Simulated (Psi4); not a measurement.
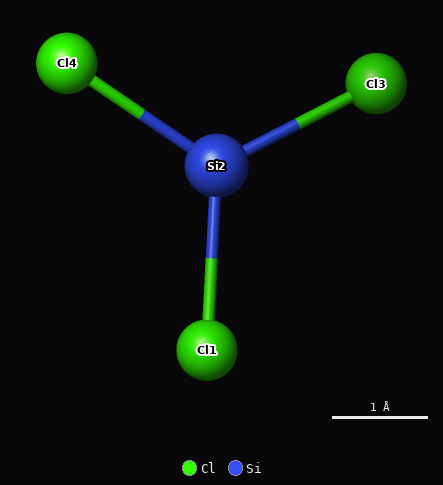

Figure 1. The structure (ball-and-stick view, seen at a tilt; atoms are numbered from 1 in the order of the input).

Single-point calculation, with input and output: SiCl₃ (charge +2)

System: SiCl₃, charge +2, multiplicity 2.
Method: r2SCAN/cc-pVTZ, UKS (Psi4 1.11).

The geometry is that of the parent species in another charge or spin state. The geometry comes from this level: PBE0-D4/def2-TZVP.

The input (job.in):
```
memory 1600 MB

molecule m {
  2 2
  Cl    -2.94041385    -1.17597657     1.87252962
  Si     0.00000000    -0.00018897    -0.00018897
  Cl     3.34859469    -1.26536061     0.84943189
  Cl    -0.40818084     2.44152615    -2.72177254
  units bohr
  symmetry c1
}

set basis cc-pVTZ
set reference uks
set puream true
set scf_type pk
set dft_radial_points 99
set dft_spherical_points 590
set maxiter 100

e_tot, wfn = energy("r2scan", return_wfn=True)
```

Command:
```bash
psi4 job.in job.out -n 1
```

What the program printed:
```
Psi4 1.11 release

   => Loading Basis Set <=

    Name: CC-PVTZ
    Role: ORBITAL
    Keyword: BASIS

         ---------------------------------------------------------
                                   SCF
                              UKS Reference
                        1 Threads,   1525 MiB Core
         ---------------------------------------------------------

  ==> Geometry <==

    Molecular point group: c1
    Full point group: C1

    Geometry (in Bohr), charge = 2, multiplicity = 2:

       Center              X                  Y                   Z               Mass
    ------------   -----------------  -----------------  -----------------  -----------------
         CL          -2.940413850000    -1.175986513029     1.872519676971    34.968852682000
         SI           0.000000000000    -0.000198913029    -0.000198913029    27.976926534650
         CL           3.348594690000    -1.265370553029     0.849421946971    34.968852682000
         CL          -0.408180840000     2.441516206971    -2.721782483029    34.968852682000

  Running in c1 symmetry.

  Rotational constants: A =      0.08479  B =      0.08479  C =      0.04239 [cm^-1]
  Rotational constants: A =   2542.00612  B =   2541.86941  C =   1270.96889 [MHz]
  Nuclear repulsion =  330.127151137488966

  Charge       = 2
  Multiplicity = 2
  Electrons    = 63
  Nalpha       = 32
  Nbeta        = 31

  ==> Algorithm <==

  SCF Algorithm Type is PK.
  DIIS enabled.
  MOM disabled.
  Fractional occupation disabled.
  Guess Type is SAD.
  Energy threshold   = 1.00e-06
  Density threshold  = 1.00e-06
  Integral threshold = 1.00e-12

  ==> Primary Basis <==

  Basis Set: CC-PVTZ
    Blend: CC-PVTZ
    Number of shells: 48
    Number of basis functions: 136
    Number of Cartesian functions: 156
    Spherical Harmonics?: true
    Max angular momentum: 3

  ==> DFT Potential <==

   => LibXC <=

    Version 7.1.2

   => Composite Functional: R2SCAN <=

    r2SCAN Meta-GGA XC Functional  (0.1021/acs.jpclett.0c02405)

    Deriv               =              1
    GGA                 =           TRUE
    Meta                =           TRUE

    Exchange Hybrid     =          FALSE
    MP2 Hybrid          =          FALSE

   => Exchange Functionals <=

    1.0000   XC_MGGA_X_R2SCAN

   => Correlation Functionals <=

    1.0000   XC_MGGA_C_R2SCAN

   => LibXC Density Thresholds  <==

    XC_MGGA_C_R2SCAN:  1.00E-15
    XC_MGGA_X_R2SCAN:  1.00E-11

   => Molecular Quadrature <=

    Radial Scheme          =       TREUTLER
    Pruning Scheme         =           NONE
    Nuclear Scheme         =       TREUTLER

    Blocking Scheme        =         OCTREE
    BS radius alpha        =              1
    Pruning alpha          =              1
    Radial Points          =             99
    Spherical Points       =            590
    Total Points           =         216838
    Total Blocks           =           1677
    Max Points             =            256
    Max Functions          =            136
    Weights Tolerance      =       1.00E-15

  ==> Integral Setup <==

  Using in-core PK algorithm.
   Calculation information:
      Number of atoms:                   4
      Number of AO shells:              48
      Number of primitives:            240
      Number of atomic orbitals:       156
      Number of basis functions:       136

      Integral cutoff                 1.00e-12
      Number of threads:                 1

  Performing in-core PK
  Using 86797172 doubles for integral storage.
  We computed 661603 shell quartets total.
  Whereas there are 692076 unique shell quartets.

  ==> DiskJK: Disk-Based J/K Matrices <==

    J tasked:                  Yes
    K tasked:                   No
    wK tasked:                  No
    Memory [MiB]:             1029
    Schwarz Cutoff:          1E-12

  Cached 6.3% of DFT collocation blocks in 0.112 [GiB].

  Minimum eigenvalue in the overlap matrix is 3.0435073820E-03.
  Reciprocal condition number of the overlap matrix is 7.0514011191E-04.
    Using symmetric orthogonalization.

  ==> Pre-Iterations <==

  SCF Guess: Superposition of Atomic Densities via on-the-fly atomic UHF (no occupation information).

   -------------------------
    Irrep   Nso     Nmo
   -------------------------
     A        136     136
   -------------------------
    Total     136     136
   -------------------------

  ==> Iterations <==

                        Total Energy        Delta E     RMS |[F,P]|

   @UKS iter SAD: -1670.38722112119490   -1.67039e+03   0.00000e+00
   @UKS iter   1: -1669.21199868191889    1.17522e+00   1.81701e-03 DIIS/ADIIS
   @UKS iter   2: -1669.22691630564714   -1.49176e-02   6.28648e-04 DIIS/ADIIS
   @UKS iter   3: -1669.22831269270637   -1.39639e-03   2.64579e-04 DIIS/ADIIS
   @UKS iter   4: -1669.22889199239626   -5.79300e-04   1.34332e-04 DIIS/ADIIS
   @UKS iter   5: -1669.22906767098266   -1.75679e-04   3.58721e-05 DIIS
   @UKS iter   6: -1669.22897286050625    9.48105e-05   8.40475e-05 DIIS
   @UKS iter   7: -1669.22908225189713   -1.09391e-04   7.44049e-06 DIIS
   @UKS iter   8: -1669.22908305049668   -7.98600e-07   2.06490e-06 DIIS
   @UKS iter   9: -1669.22908239121853    6.59278e-07   6.83435e-06 DIIS
   @UKS iter  10: -1669.22908312048480   -7.29266e-07   1.20385e-07 DIIS
  Energy and wave function converged.

  ==> Post-Iterations <==

   Electrons on quadrature grid:
      Nalpha   =   32.0000001121 ; deviation = 1.121e-07
      Nbeta    =   31.0000000917 ; deviation = 9.167e-08
      Ntotal   =   63.0000002038 ; deviation = 2.038e-07

   @Spin Contamination Metric:   4.943347884E-03
   @S^2 Expected:                7.500000000E-01
   @S^2 Observed:                7.549433479E-01
   @S   Expected:                5.000000000E-01
   @S   Observed:                5.000000000E-01

    Orbital Energies [Eh]
    ---------------------

    Alpha Occupied:

       1A   -101.740240     2A   -101.740237     3A   -101.740236
       4A    -66.440338     5A     -9.888511     6A     -9.888509
       7A     -9.888508     8A     -7.631557     9A     -7.631552
      10A     -7.631551    11A     -7.630542    12A     -7.630540
      13A     -7.630539    14A     -7.624507    15A     -7.624504
      16A     -7.624504    17A     -5.797716    18A     -4.143781
      19A     -4.137372    20A     -4.137372    21A     -1.324418
      22A     -1.289385    23A     -1.289383    24A     -0.967009
      25A     -0.880450    26A     -0.880449    27A     -0.825072
      28A     -0.813337    29A     -0.813334    30A     -0.786305
      31A     -0.785697    32A     -0.785695

    Alpha Virtual:

      33A     -0.544425    34A     -0.531027    35A     -0.403143
      36A     -0.403132    37A     -0.304771    38A     -0.276880
      39A     -0.276878    40A     -0.232561    41A     -0.232560
      42A     -0.206229    43A     -0.169937    44A     -0.169931
      45A     -0.149960    46A     -0.083174    47A     -0.079946
      48A     -0.079944    49A     -0.064124    50A     -0.064123
      51A     -0.062303    52A     -0.037703    53A     -0.012923
      54A     -0.012922    55A      0.016292    56A      0.016295
      57A      0.017229    58A      0.119076    59A      0.123842
      60A      0.123851    61A      0.133531    62A      0.171697
      63A      0.186241    64A      0.213184    65A      0.213193
      66A      0.249610    67A      0.249619    68A      0.478334
      69A      0.478350    70A      0.513642    71A      0.513648
      72A      0.514495    73A      0.514498    74A      0.549975
      75A      0.627465    76A      0.685336    77A      0.685340
      78A      0.759872    79A      0.759880    80A      0.778514
      81A      0.797489    82A      0.797504    83A      0.802334
      84A      0.948181    85A      1.441644    86A      1.451500
      87A      1.451507    88A      1.462813    89A      1.462815
      90A      1.477353    91A      1.491470    92A      1.513157
      93A      1.513159    94A      1.520738    95A      1.557310
      96A      1.557315    97A      1.564668    98A      1.581571
      99A      1.583035   100A      1.583043   101A      1.592359
     102A      1.603818   103A      1.605874   104A      1.605877
     105A      1.614729   106A      1.619319   107A      1.619322
     108A      1.723155   109A      1.723167   110A      1.742003
     111A      1.742010   112A      1.774327   113A      1.781428
     114A      1.781437   115A      1.825500   116A      1.825503
     117A      1.830682   118A      1.830694   119A      1.860468
     120A      1.865936   121A      1.927986   122A      2.139480
     123A      2.162642   124A      2.162689   125A      2.167281
     126A      2.167289   127A      2.239085   128A      2.317875
     129A      2.317892   130A      2.674350   131A      3.038618
     132A      3.038648   133A      3.800858   134A      4.629580
     135A      4.629586   136A      4.788906

    Beta Occupied:

       1A   -101.737160     2A   -101.737157     3A   -101.737157
       4A    -66.440627     5A     -9.886889     6A     -9.886886
       7A     -9.886886     8A     -7.629093     9A     -7.629090
      10A     -7.629089    11A     -7.624301    12A     -7.624298
      13A     -7.624297    14A     -7.622991    15A     -7.622989
      16A     -7.622989    17A     -5.797969    18A     -4.144159
      19A     -4.137805    20A     -4.137804    21A     -1.310820
      22A     -1.272202    23A     -1.272202    24A     -0.961741
      25A     -0.872604    26A     -0.872603    27A     -0.820679
      28A     -0.783163    29A     -0.783160    30A     -0.778809
      31A     -0.778807

    Beta Virtual:

      32A     -0.748118    33A     -0.544512    34A     -0.526772
      35A     -0.397537    36A     -0.397531    37A     -0.303369
      38A     -0.275993    39A     -0.275992    40A     -0.228207
      41A     -0.228204    42A     -0.201812    43A     -0.160028
      44A     -0.160023    45A     -0.149387    46A     -0.067510
      47A     -0.067509    48A     -0.062128    49A     -0.051124
      50A     -0.046414    51A     -0.046412    52A     -0.014884
      53A     -0.000437    54A     -0.000435    55A      0.019654
      56A      0.024135    57A      0.024138    58A      0.130394
      59A      0.137124    60A      0.137135    61A      0.147197
      62A      0.175603    63A      0.194088    64A      0.219758
      65A      0.219769    66A      0.255800    67A      0.255812
      68A      0.490186    69A      0.490192    70A      0.515776
      71A      0.515778    72A      0.523294    73A      0.523301
      74A      0.552849    75A      0.632641    76A      0.688911
      77A      0.688914    78A      0.764929    79A      0.764938
      80A      0.778604    81A      0.800604    82A      0.800621
      83A      0.812281    84A      0.964758    85A      1.467384
      86A      1.471397    87A      1.471401    88A      1.486209
      89A      1.486213    90A      1.502321    91A      1.519337
      92A      1.522777    93A      1.535489    94A      1.535490
      95A      1.566635    96A      1.566640    97A      1.567657
      98A      1.599529    99A      1.603086   100A      1.613971
     101A      1.613973   102A      1.635944   103A      1.635945
     104A      1.636293   105A      1.643348   106A      1.643350
     107A      1.644509   108A      1.742274   109A      1.742281
     110A      1.750751   111A      1.750758   112A      1.779436
     113A      1.795997   114A      1.796005   115A      1.833864
     116A      1.833869   117A      1.854365   118A      1.854375
     119A      1.865902   120A      1.891615   121A      1.958279
     122A      2.142678   123A      2.173165   124A      2.173176
     125A      2.182622   126A      2.182653   127A      2.240660
     128A      2.330615   129A      2.330630   130A      2.699949
     131A      3.045110   132A      3.045136   133A      3.806860
     134A      4.636621   135A      4.636624   136A      4.796118

    Final Occupation by Irrep:
              A
    DOCC [    31 ]
    SOCC [     1 ]
    NA   [    32 ]
    NB   [    31 ]

  @UKS Final Energy: -1669.22908312048480

   => Energetics <=

    Nuclear Repulsion Energy =            330.1271511374889656
    One-Electron Energy =               -2933.9101520283502396
    Two-Electron Energy =                1039.5313704362163207
    DFT Exchange-Correlation Energy =    -104.9774526658398912
    Empirical Dispersion Energy =           0.0000000000000000
    VV10 Nonlocal Energy =                  0.0000000000000000
    Total Energy =                      -1669.2290831204848018

  UHF NO Occupations:
  HONO-2 :   30  A 1.9992468
  HONO-1 :   31  A 1.9992466
  HONO-0 :   32  A 1.0000000
  LUNO+0 :   33  A 0.0007534
  LUNO+1 :   34  A 0.0007532
  LUNO+2 :   35  A 0.0001952
  LUNO+3 :   36  A 0.0001896

Computation Completed

Properties will be evaluated at   0.000000,   0.000000,   0.000000 [a0]

Properties computed using the SCF density matrix

 Multipole Moments:

 ------------------------------------------------------------------------------------
     Multipole            Electronic (a.u.)      Nuclear  (a.u.)        Total (a.u.)
 ------------------------------------------------------------------------------------

 L = 1.  Multiply by 2.5417464519 to convert [e a0] to [Debye]
 Dipole X            :         -0.0000279            0.0000000           -0.0000279
 Dipole Y            :         -0.0000716           -0.0000794           -0.0001510
 Dipole Z            :         -0.0000409           -0.0000794           -0.0001203
 Magnitude           :                                                    0.0001950

 ------------------------------------------------------------------------------------

	total time  =         86 seconds =       1.43 minutes

    Psi4 run time: 0:01:25.53
```

Summary:

| quantity | value |
| --- | --- |
| outcome | converged |
| total energy | −1669.229083 hartree |
| basis functions | 136 |
| ⟨S²⟩ | 0.755 |
| hardware | 1 thread of AMD EPYC (Zen 3), 24 GiB of memory available, shared host |
| wall time | 87 s |
| peak memory | 1.2 GiB |
